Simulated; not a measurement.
# C6H7NO: geometry at several levels

Wanted for C6H7NO: geometry at several levels.

Computed with an electronic-structure code (the levels named in each step, unless a step's input says otherwise).

## Step 1: The structure to begin with

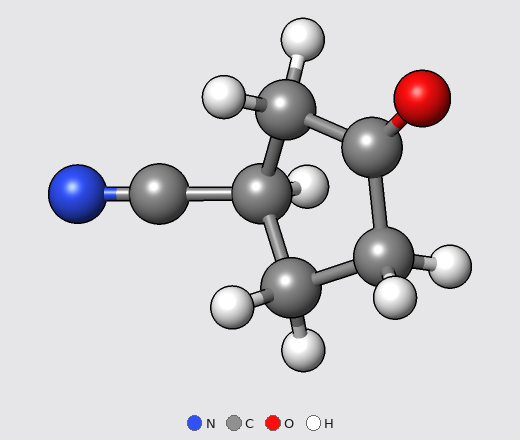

Start, viewed from a chosen angle; nitrogen blue, carbon grey, oxygen red, hydrogen white.

As a file:

```xyz
15

N     3.1701   -0.3970    0.2901
C     2.0358   -0.3944    0.4304
C     0.6037   -0.3808    0.5849
C    -0.1019   -1.3419   -0.3914
C    -1.5280   -0.8051   -0.4570
C    -1.4132    0.6877   -0.2221
O    -2.2830    1.4976   -0.3798
C    -0.0037    0.9877    0.2521
H     0.3654   -0.6575    1.6184
H    -0.0519   -2.3757   -0.0530
H     0.3723   -1.2788   -1.3729
H    -2.1446   -1.2178    0.3457
H    -2.0330   -1.0145   -1.3989
H     0.5328    1.4593   -0.5763
H    -0.0025    1.6870    1.0874
```

## Step 2: A rough first relaxation, PBE-D4/def2-SVP

This run stands in another session on the same molecule. It ended at:

```xyz
15

N     3.2439   -0.4416    0.3726
C     2.0765   -0.4148    0.4711
C     0.6187   -0.3706    0.5637
C    -0.1040   -1.3451   -0.4161
C    -1.5429   -0.8202   -0.4539
C    -1.4336    0.6926   -0.2167
O    -2.3195    1.5075   -0.3648
C    -0.0013    1.0079    0.2425
H     0.3448   -0.6507    1.6060
H    -0.0129   -2.3985   -0.0892
H     0.3678   -1.2660   -1.4177
H    -2.1529   -1.2343    0.3804
H    -2.1000   -1.0315   -1.3875
H     0.5253    1.4884   -0.6116
H     0.0086    1.7327    1.0790
```

## Step 3: Relaxation, HF/STO-3G

Contents of input.yaml:

```yaml
crystal:
  periodic: [false, false, false]
  atoms:
    - { symbol: "N", position_ang: [3.24391327, -0.44163991, 0.37259836] }
    - { symbol: C, position_ang: [2.07649279, -0.41479119, 0.47109827] }
    - { symbol: C, position_ang: [0.61870387, -0.37058166, 0.56370232] }
    - { symbol: C, position_ang: [-0.10399566, -1.34509626, -0.41608033] }
    - { symbol: C, position_ang: [-1.54291958, -0.82015592, -0.45389519] }
    - { symbol: C, position_ang: [-1.43356185, 0.6926214, -0.2167305] }
    - { symbol: O, position_ang: [-2.31947401, 1.50746618, -0.36478933] }
    - { symbol: C, position_ang: [-0.00133882, 1.00786967, 0.24246032] }
    - { symbol: H, position_ang: [0.34477642, -0.65069319, 1.60596533] }
    - { symbol: H, position_ang: [-0.01292012, -2.3985365, -0.08924789] }
    - { symbol: H, position_ang: [0.3677577, -1.26597833, -1.41769476] }
    - { symbol: H, position_ang: [-2.15290145, -1.23434422, 0.38043062] }
    - { symbol: H, position_ang: [-2.10003266, -1.03148593, -1.38749612] }
    - { symbol: H, position_ang: [0.52533632, 1.48836101, -0.61163454] }
    - { symbol: H, position_ang: [0.0086438, 1.73271485, 1.07895343] }
basis:
  gaussian: { orbitals: STO-3G }
hamiltonian:
  xc: hf
relax:
  f_tol: 0.004
  max_steps: 150
```

Started as:

```console
dft run input.yaml --threads 4 --pin off --max-ram 10240MiB --backend cpu --events-out ev --progress --plain --runs-dir out
```

The program printed, shortened:

```text
Warning: RAYON_NUM_THREADS=4 ignored (pool sized by the plan → 4); use --threads N
[...]
Functional definition: HF
[...]
735 factors; integrals over basis functions are off by at most 1.5e-5 eV
[...]
mean field -9689.63937485 eV, -356.0876791524 hartree, gradient 6.5e-5 eV, S^2 0.000000; 0 other end points of the search recorded, 0 dependent functions left out
[...]
reference -9689.63937485 eV, -356.0876791524 hartree; 29, 29 occupied and 18, 18 virtual orbitals, 735 factors
relax step   1: F+E_penalty+E_count = -9689.63937485 eV  Δ(F+E_penalty+E_count) = +0.000e0 eV  max|allowed force component| = 3.932e0 eV/Å  Δτ_max = 0.0000 Å  (29 SCF iters, accepted)
[...]
relax step   3: F+E_penalty+E_count = -9689.78966215 eV  Δ(F+E_penalty+E_count) = -8.812e-3 eV  max|allowed force component| = 9.929e-2 eV/Å  Δτ_max = 0.0160 Å  (33 SCF iters, accepted)
[...]
relax step   5: F+E_penalty+E_count = -9689.79059062 eV  Δ(F+E_penalty+E_count) = -2.315e-4 eV  max|allowed force component| = 3.956e-2 eV/Å  Δτ_max = 0.0070 Å  (34 SCF iters, accepted)
[...]
relax step   7: F+E_penalty+E_count = -9689.79071737 eV  Δ(F+E_penalty+E_count) = +4.414e-7 eV  max|allowed force component| = 5.319e-2 eV/Å  Δτ_max = 0.0014 Å  (32 SCF iters, rejected (line search))
[...]
relax step   8: F+E_penalty+E_count = -9689.79072929 eV  Δ(F+E_penalty+E_count) = -1.147e-5 eV  max|allowed force component| = 6.064e-3 eV/Å  Δτ_max = 0.0007 Å  (34 SCF iters, accepted)
[...]
reference -9689.79073413 eV, -356.0932415034 hartree; 29, 29 occupied and 18, 18 virtual orbitals, 735 factors
Total energy: -9689.79073413 eV, -356.0932415034 hartree
Atom 0 at     3.245113    -0.434079     0.327879 Å, force    -0.000162     0.000072     0.000044 eV/Å
Atom 1 at     2.096079    -0.404890     0.437835 Å, force     0.001101    -0.000180    -0.000356 eV/Å
Atom 2 at     0.611104    -0.365513     0.569353 Å, force     0.000138     0.000249    -0.000346 eV/Å
Atom 3 at    -0.111924    -1.347350    -0.397407 Å, force    -0.000022    -0.000004     0.000075 eV/Å
Atom 4 at    -1.561283    -0.824891    -0.458538 Å, force     0.000118    -0.000168     0.000610 eV/Å
Atom 5 at    -1.442925     0.703073    -0.220759 Å, force     0.000946     0.000102     0.000403 eV/Å
Atom 6 at    -2.330170     1.518140    -0.371354 Å, force    -0.000876     0.000347     0.000034 eV/Å
Atom 7 at     0.002758     1.023090     0.243868 Å, force     0.000098     0.000008     0.000532 eV/Å
Atom 8 at     0.360962    -0.632812     1.597983 Å, force    -0.000917     0.000126     0.000455 eV/Å
Atom 9 at    -0.049781    -2.373635    -0.045579 Å, force    -0.000077    -0.000081     0.000023 eV/Å
Atom 10 at     0.348944    -1.294946    -1.381121 Å, force     0.000395    -0.000134    -0.000294 eV/Å
Atom 11 at    -2.165814    -1.264022     0.333528 Å, force    -0.000334    -0.000280    -0.000481 eV/Å
Atom 12 at    -2.044910    -1.041299    -1.407688 Å, force     0.000018     0.000333    -0.000097 eV/Å
Atom 13 at     0.546915     1.500777    -0.569381 Å, force    -0.000353    -0.000560    -0.000515 eV/Å
Atom 14 at     0.013412     1.694088     1.099020 Å, force    -0.000072     0.000170    -0.000087 eV/Å
Dipole moment:    -0.406351    -0.242931     0.070794 e Å
```

Wall time 10 s (4 threads of Arm Neoverse N1, shared host); peak memory 0.12 GiB.

Relaxation path:

```csv
step,E - E(step 1) (eV),largest force component (eV/Å)
1,0.0000,3.9319
2,-0.1415,1.2190
3,-0.1503,0.0993
4,-0.1510,0.0856
5,-0.1512,0.0396
6,-0.1513,0.0296
7,-0.1513,0.0532
8,-0.1514,0.0061
9,-0.1514,0.0011
```

Step 1 is the start. Step 7 was tried and not accepted.

Before: Bond lengths (14 of 15 bonds, heavy atoms first): N1–C2 1.172 Å, C2–C3 1.461 Å, C3–C4 1.559 Å, C4–C5 1.532 Å, C5–C6 1.535 Å, C6–O7 1.213 Å, C3–C8 1.545 Å, C6–C8 1.537 Å, C3–H9 1.113 Å, C4–H10 1.107 Å, C4–H11 1.110 Å, C5–H12 1.113 Å, C5–H13 1.108 Å, C8–H14 1.113 Å. Angles (14 of 28 angles, heavy atoms first): N1–C2–C3 178.7°, C2–C3–C4 113.8°, C2–C3–C8 114.5°, C4–C3–C8 103.9°, C3–C4–C5 103.7°, C4–C5–C6 105.5°, C5–C6–O7 126.2°, C5–C6–C8 108.3°, O7–C6–C8 125.4°, C3–C8–C6 104.7°, C2–C3–H9 107.3°, C4–C3–H9 108.5°, C8–C3–H9 108.7°, C3–C4–H10 111.8°.

After: Bond lengths (14 of 15 bonds, heavy atoms first): N1–C2 1.155 Å, C2–C3 1.491 Å, C3–C4 1.556 Å, C4–C5 1.542 Å, C5–C6 1.551 Å, C6–O7 1.214 Å, C3–C8 1.551 Å, C6–C8 1.552 Å, C3–H9 1.092 Å, C4–H10 1.087 Å, C4–H11 1.088 Å, C5–H12 1.089 Å, C5–H13 1.087 Å, C8–H14 1.089 Å. Angles (14 of 28 angles, heavy atoms first): N1–C2–C3 179.6°, C2–C3–C4 113.0°, C2–C3–C8 113.3°, C4–C3–C8 104.6°, C3–C4–C5 104.3°, C4–C5–C6 104.8°, C5–C6–O7 125.9°, C5–C6–C8 108.7°, O7–C6–C8 125.4°, C3–C8–C6 104.1°, C2–C3–H9 107.7°, C4–C3–H9 108.9°, C8–C3–H9 109.1°, C3–C4–H10 111.6°.

## Step 4: Relaxation, HF/6-31G*

Edit input.yaml of step 3 so:

```diff
@@ -19,3 +19,3 @@
 basis:
-  gaussian: { orbitals: STO-3G }
+  gaussian: { orbitals: "6-31G*" }
 hamiltonian:
```

Started as:

```console
dft run input.yaml --threads 4 --pin off --max-ram 10240MiB --backend cpu --events-out ev --progress --plain --runs-dir out
```

The program printed, shortened:

```text
Warning: RAYON_NUM_THREADS=4 ignored (pool sized by the plan → 4); use --threads N
[...]
Functional definition: HF
[...]
1518 factors; integrals over basis functions are off by at most 3.5e-4 eV
[...]
mean field -9812.14727318 eV, -360.5897613770 hartree, gradient 2.9e-5 eV, S^2 0.000000; 0 other end points of the search recorded, 0 dependent functions left out
[...]
reference -9812.14727318 eV, -360.5897613770 hartree; 29, 29 occupied and 105, 105 virtual orbitals, 1518 factors
relax step   1: F+E_penalty+E_count = -9812.14727318 eV  Δ(F+E_penalty+E_count) = +0.000e0 eV  max|allowed force component| = 5.110e0 eV/Å  Δτ_max = 0.0000 Å  (41 SCF iters, accepted)
[...]
relax step   7: F+E_penalty+E_count = -9812.37679729 eV  Δ(F+E_penalty+E_count) = -2.501e-5 eV  max|allowed force component| = 1.148e-2 eV/Å  Δτ_max = 0.0046 Å  (31 SCF iters, accepted)
[...]
Atom 5 at    -1.422881     0.684029    -0.212145 Å, force     0.000708     0.001304    -0.000574 eV/Å
Atom 6 at    -2.291113     1.480009    -0.351541 Å, force    -0.001167    -0.001222    -0.000144 eV/Å
Atom 7 at    -0.000801     1.006416     0.232680 Å, force     0.000637     0.001336     0.000641 eV/Å
Atom 8 at     0.345575    -0.639919     1.581962 Å, force    -0.000808     0.000082    -0.000483 eV/Å
Atom 9 at    -0.020811    -2.367078    -0.095256 Å, force     0.000116    -0.000368     0.000020 eV/Å
Atom 10 at     0.353534    -1.254997    -1.394051 Å, force     0.000630    -0.000915    -0.000426 eV/Å
Atom 11 at    -2.133642    -1.233224     0.365579 Å, force    -0.000745    -0.000803    -0.000127 eV/Å
Atom 12 at    -2.070188    -1.020217    -1.369448 Å, force     0.000208     0.000409     0.000301 eV/Å
Atom 13 at     0.518225     1.467977    -0.602612 Å, force    -0.000711    -0.000974     0.000218 eV/Å
Atom 14 at     0.007185     1.707550     1.056364 Å, force     0.000731     0.000418     0.000402 eV/Å
Dipole moment:    -0.412281    -0.411425     0.084118 e Å
```

Run time: 24 s. Hardware: 4 threads of Arm Neoverse N1, shared host; peak memory 0.36 GiB.

Step by step:

| step | E - E(step 1) (eV) | largest force component (eV/Å) |
| --- | --- | --- |
| 1 | 0.0000 | 5.1105 |
| 2 | -0.2182 | 1.1950 |
| 3 | -0.2291 | 0.1310 |
| 4 | -0.2294 | 0.0600 |
| 5 | -0.2295 | 0.0170 |
| 6 | -0.2295 | 0.0215 |
| 7 | -0.2295 | 0.0115 |
| 8 | -0.2295 | 0.0013 |

Step 1 is the start.

Before: Bond lengths (14 of 15 bonds, heavy atoms first): N1–C2 1.172 Å, C2–C3 1.461 Å, C3–C4 1.559 Å, C4–C5 1.532 Å, C5–C6 1.535 Å, C6–O7 1.213 Å, C3–C8 1.545 Å, C6–C8 1.537 Å, C3–H9 1.113 Å, C4–H10 1.107 Å, C4–H11 1.110 Å, C5–H12 1.113 Å, C5–H13 1.108 Å, C8–H14 1.113 Å. Angles (14 of 28 angles, heavy atoms first): N1–C2–C3 178.7°, C2–C3–C4 113.8°, C2–C3–C8 114.5°, C4–C3–C8 103.9°, C3–C4–C5 103.7°, C4–C5–C6 105.5°, C5–C6–O7 126.2°, C5–C6–C8 108.3°, O7–C6–C8 125.4°, C3–C8–C6 104.7°, C2–C3–H9 107.3°, C4–C3–H9 108.5°, C8–C3–H9 108.7°, C3–C4–H10 111.8°.

After: Bond lengths (14 of 15 bonds, heavy atoms first): N1–C2 1.135 Å, C2–C3 1.470 Å, C3–C4 1.547 Å, C4–C5 1.532 Å, C5–C6 1.523 Å, C6–O7 1.186 Å, C3–C8 1.538 Å, C6–C8 1.525 Å, C3–H9 1.085 Å, C4–H10 1.082 Å, C4–H11 1.085 Å, C5–H12 1.087 Å, C5–H13 1.082 Å, C8–H14 1.086 Å. Angles (14 of 28 angles, heavy atoms first): N1–C2–C3 179.5°, C2–C3–C4 113.3°, C2–C3–C8 113.8°, C4–C3–C8 104.1°, C3–C4–C5 103.4°, C4–C5–C6 104.9°, C5–C6–O7 125.8°, C5–C6–C8 109.1°, O7–C6–C8 125.1°, C3–C8–C6 104.0°, C2–C3–H9 107.1°, C4–C3–H9 109.1°, C8–C3–H9 109.4°, C3–C4–H10 112.1°.

## Step 5: Relaxation, LDA/def2-SVP

Edit input.yaml of step 4 so:

```diff
@@ -19,5 +19,5 @@
 basis:
-  gaussian: { orbitals: "6-31G*" }
+  gaussian: { orbitals: def2-SVP }
 hamiltonian:
-  xc: hf
+  xc: lda
 relax:
```

Started as:

```console
dft run input.yaml --threads 4 --pin off --max-ram 10240MiB --backend cpu --events-out ev --progress --plain --runs-dir out
```

The program printed, shortened:

```text
Warning: RAYON_NUM_THREADS=4 ignored (pool sized by the plan → 4); use --threads N
[...]
Functional definition: SPW92
[...]
1669 factors; their error is unknown
[...]
mean field -9780.08421990 eV, -359.4114659023 hartree, gradient 2.1e-5 eV, S^2 0.000000; 0 other end points of the search recorded, 0 dependent functions left out
[...]
reference -9780.08425240 eV, -359.4114670965 hartree; 29, 29 occupied and 118, 118 virtual orbitals, 1669 factors
relax step   1: F+E_penalty+E_count = -9780.08421990 eV  Δ(F+E_penalty+E_count) = +0.000e0 eV  max|allowed force component| = 6.855e-1 eV/Å  Δτ_max = 0.0000 Å  (32 SCF iters, accepted)
[...]
relax step   7: F+E_penalty+E_count = -9780.12143167 eV  Δ(F+E_penalty+E_count) = -1.977e-5 eV  max|allowed force component| = 4.396e-3 eV/Å  Δτ_max = 0.0023 Å  (35 SCF iters, accepted)
[...]
Atom 5 at    -1.421401     0.680188    -0.208867 Å, force     0.001115    -0.000455    -0.000185 eV/Å
Atom 6 at    -2.305208     1.487338    -0.346406 Å, force    -0.000925     0.000560     0.000353 eV/Å
Atom 7 at    -0.000915     0.991073     0.228316 Å, force    -0.000411    -0.000637     0.000209 eV/Å
Atom 8 at     0.304635    -0.654913     1.595442 Å, force     0.000130    -0.000068     0.000387 eV/Å
Atom 9 at     0.013664    -2.386588    -0.137566 Å, force     0.000206    -0.000260    -0.000161 eV/Å
Atom 10 at     0.368790    -1.202789    -1.432006 Å, force     0.000161    -0.000375    -0.000116 eV/Å
Atom 11 at    -2.109554    -1.225076     0.418559 Å, force    -0.000388     0.000012    -0.000390 eV/Å
Atom 12 at    -2.115055    -1.035061    -1.354068 Å, force     0.000021     0.000121    -0.000160 eV/Å
Atom 13 at     0.518724     1.443560    -0.649772 Å, force    -0.000001     0.000041    -0.000042 eV/Å
Atom 14 at     0.025040     1.743817     1.042490 Å, force    -0.000082     0.000315    -0.000180 eV/Å
Dipole moment:    -0.425593    -0.339288     0.052412 e Å
```

It took 18 s on 4 threads of Arm Neoverse N1, shared host; peak memory 0.2 GiB.

The steps of the relaxation:

```
step  energy from step 1 (eV)  largest force component (eV/Å)
   1                   0.0000                          0.6855
   2                  -0.0313                          0.2770
   3                  -0.0363                          0.0587
   4                  -0.0368                          0.0389
   5                  -0.0371                          0.0404
   6                  -0.0372                          0.0182
   7                  -0.0372                          0.0044
   8                  -0.0372                          0.0033
```

Step 1 is the start.

Before: Bond lengths (14 of 15 bonds, heavy atoms first): N1–C2 1.172 Å, C2–C3 1.461 Å, C3–C4 1.559 Å, C4–C5 1.532 Å, C5–C6 1.535 Å, C6–O7 1.213 Å, C3–C8 1.545 Å, C6–C8 1.537 Å, C3–H9 1.113 Å, C4–H10 1.107 Å, C4–H11 1.110 Å, C5–H12 1.113 Å, C5–H13 1.108 Å, C8–H14 1.113 Å. Angles (14 of 28 angles, heavy atoms first): N1–C2–C3 178.7°, C2–C3–C4 113.8°, C2–C3–C8 114.5°, C4–C3–C8 103.9°, C3–C4–C5 103.7°, C4–C5–C6 105.5°, C5–C6–O7 126.2°, C5–C6–C8 108.3°, O7–C6–C8 125.4°, C3–C8–C6 104.7°, C2–C3–H9 107.3°, C4–C3–H9 108.5°, C8–C3–H9 108.7°, C3–C4–H10 111.8°.

After: Bond lengths (14 of 15 bonds, heavy atoms first): N1–C2 1.166 Å, C2–C3 1.445 Å, C3–C4 1.539 Å, C4–C5 1.515 Å, C5–C6 1.517 Å, C6–O7 1.205 Å, C3–C8 1.527 Å, C6–C8 1.518 Å, C3–H9 1.117 Å, C4–H10 1.109 Å, C4–H11 1.113 Å, C5–H12 1.117 Å, C5–H13 1.110 Å, C8–H14 1.116 Å. Angles (14 of 28 angles, heavy atoms first): N1–C2–C3 178.9°, C2–C3–C4 114.0°, C2–C3–C8 114.6°, C4–C3–C8 103.4°, C3–C4–C5 103.2°, C4–C5–C6 105.3°, C5–C6–O7 126.4°, C5–C6–C8 108.0°, O7–C6–C8 125.6°, C3–C8–C6 104.5°, C2–C3–H9 107.5°, C4–C3–H9 108.4°, C8–C3–H9 108.7°, C3–C4–H10 112.3°.

## Step 6: Relaxation, PBE-D4/def2-SVP

Edit input.yaml of step 5 so:

```diff
@@ -21,3 +21,4 @@
 hamiltonian:
-  xc: lda
+  xc: pbe
+  dispersion: d4
 relax:
```

Started as:

```console
dft run input.yaml --threads 4 --pin off --max-ram 10240MiB --backend cpu --events-out ev --progress --plain --runs-dir out
```

The program printed, shortened:

```text
Warning: RAYON_NUM_THREADS=4 ignored (pool sized by the plan → 4); use --threads N
[...]
Functional definition: PBE
[...]
1669 factors; their error is unknown
[...]
mean field -9853.27965943 eV, -362.1013486913 hartree, gradient 2.8e-5 eV, S^2 0.000000; 0 other end points of the search recorded, 0 dependent functions left out
[...]
reference -9853.27969418 eV, -362.1013499684 hartree; 29, 29 occupied and 118, 118 virtual orbitals, 1669 factors
relax step   1: F+E_penalty+E_count = -9853.64180150 eV  Δ(F+E_penalty+E_count) = +0.000e0 eV  max|allowed force component| = 2.889e-2 eV/Å  Δτ_max = 0.0000 Å  (32 SCF iters, accepted)
[...]
relax step   4: F+E_penalty+E_count = -9853.64219091 eV  Δ(F+E_penalty+E_count) = -1.281e-5 eV  max|allowed force component| = 3.016e-2 eV/Å  Δτ_max = 0.0049 Å  (35 SCF iters, accepted)
[...]
Atom 5 at    -1.435067     0.691977    -0.213206 Å, force     0.003186    -0.001412    -0.001799 eV/Å
Atom 6 at    -2.323069     1.504820    -0.355490 Å, force    -0.001561     0.000400     0.001051 eV/Å
Atom 7 at     0.000487     1.008427     0.235969 Å, force    -0.003095    -0.001101     0.000522 eV/Å
Atom 8 at     0.331740    -0.650005     1.600878 Å, force     0.000221    -0.000076     0.000540 eV/Å
Atom 9 at    -0.002896    -2.396544    -0.108804 Å, force    -0.000186     0.000140     0.000407 eV/Å
Atom 10 at     0.365507    -1.246742    -1.425970 Å, force     0.000059    -0.000344    -0.000153 eV/Å
Atom 11 at    -2.140072    -1.236629     0.392708 Å, force    -0.000424    -0.000145    -0.000004 eV/Å
Atom 12 at    -2.108719    -1.036423    -1.376109 Å, force    -0.000145    -0.000111    -0.000196 eV/Å
Atom 13 at     0.523286     1.477670    -0.626430 Å, force     0.000223    -0.000253    -0.000673 eV/Å
Atom 14 at     0.018173     1.740526     1.065433 Å, force     0.000657    -0.000171    -0.000182 eV/Å
Dipole moment:    -0.429915    -0.329517     0.057649 e Å
```

It took 20 s on 4 threads of Arm Neoverse N1, shared host; peak memory 0.2 GiB.

Step by step:

| step | energy from step 1 (eV) | largest force component (eV/Å) |
| --- | --- | --- |
| 1 | 0.0000 | 0.0289 |
| 2 | -0.0002 | 0.0118 |
| 3 | -0.0004 | 0.0347 |
| 4 | -0.0004 | 0.0302 |
| 5 | -0.0004 | 0.0039 |

Step 1 is the start.

Before: Bond lengths (14 of 15 bonds, heavy atoms first): N1–C2 1.172 Å, C2–C3 1.461 Å, C3–C4 1.559 Å, C4–C5 1.532 Å, C5–C6 1.535 Å, C6–O7 1.213 Å, C3–C8 1.545 Å, C6–C8 1.537 Å, C3–H9 1.113 Å, C4–H10 1.107 Å, C4–H11 1.110 Å, C5–H12 1.113 Å, C5–H13 1.108 Å, C8–H14 1.113 Å. Angles (14 of 28 angles, heavy atoms first): N1–C2–C3 178.7°, C2–C3–C4 113.8°, C2–C3–C8 114.5°, C4–C3–C8 103.9°, C3–C4–C5 103.7°, C4–C5–C6 105.5°, C5–C6–O7 126.2°, C5–C6–C8 108.3°, O7–C6–C8 125.4°, C3–C8–C6 104.7°, C2–C3–H9 107.3°, C4–C3–H9 108.5°, C8–C3–H9 108.7°, C3–C4–H10 111.8°.

After: Bond lengths (14 of 15 bonds, heavy atoms first): N1–C2 1.172 Å, C2–C3 1.461 Å, C3–C4 1.558 Å, C4–C5 1.531 Å, C5–C6 1.536 Å, C6–O7 1.212 Å, C3–C8 1.544 Å, C6–C8 1.537 Å, C3–H9 1.113 Å, C4–H10 1.106 Å, C4–H11 1.110 Å, C5–H12 1.113 Å, C5–H13 1.107 Å, C8–H14 1.112 Å. Angles (14 of 28 angles, heavy atoms first): N1–C2–C3 178.8°, C2–C3–C4 113.9°, C2–C3–C8 114.6°, C4–C3–C8 103.8°, C3–C4–C5 103.5°, C4–C5–C6 105.4°, C5–C6–O7 126.3°, C5–C6–C8 108.2°, O7–C6–C8 125.5°, C3–C8–C6 104.5°, C2–C3–H9 107.3°, C4–C3–H9 108.4°, C8–C3–H9 108.6°, C3–C4–H10 111.9°.

## Step 7: The levels compared

```
          level  N1–C2 (Å)  C2–C3 (Å)  C3–C4 (Å)  rotational constants (MHz)  dipole (D)  CPU time
      HF/STO-3G     1.1547     1.4913     1.5561      5098.2, 1267.5, 1064.5        2.30      34 s
      HF/6-31G*     1.1352     1.4699     1.5465      5254.9, 1300.3, 1092.1        2.83      89 s
   LDA/def2-SVP     1.1659     1.4451     1.5395      5298.2, 1295.4, 1090.7        2.63      67 s
PBE-D4/def2-SVP     1.1717     1.4607     1.5584      5175.3, 1272.3, 1069.9        2.62      75 s
```

Constants are for the commonest isotopes at the equilibrium geometry; times are CPU times of the relaxations.

## Step 8: Summary of results

| quantity | value |
| --- | --- |
| N1–C2 at PBE-D4/def2-SVP | 1.172 Å |
| C2–C3 at PBE-D4/def2-SVP | 1.461 Å |
| C3–C4 at PBE-D4/def2-SVP | 1.558 Å |

In words: The N1–C2 distance spreads over 0.036 Å, from HF/6-31G* (shortest) to PBE-D4/def2-SVP.
